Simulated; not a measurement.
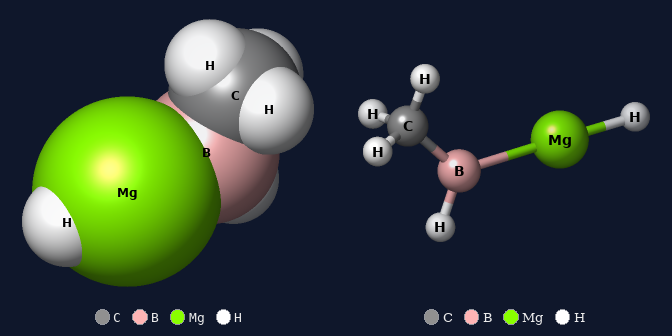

The same structure drawn twice, from different directions.

The geometry was computed by an optimisation with PBE0-D4/def2-TZVP. No frequency run is at hand to confirm it as a minimum.

Which formula does it have?

CH5BMg, 8 atoms: 1 carbon, 5 hydrogen, 1 boron and 1 magnesium.

How many bonds of each kind are drawn?

3 C–H, 1 C–B, 1 B–Mg, 1 B–H, 1 Mg–H.

How many atoms are distinct by symmetry?

8: 1 C, 1 B, 1 Mg, 1 H, 1 H, 1 H, 1 H, 1 H.

Name functional groups in it.

Among them: B–H bond.

Run time: the PBE0-D4/def2-TZVP relaxation behind this (8 atoms in its input) took 23 s of wall time on 2 threads of Arm Neoverse V2. The host was shared, and the program was a development build.
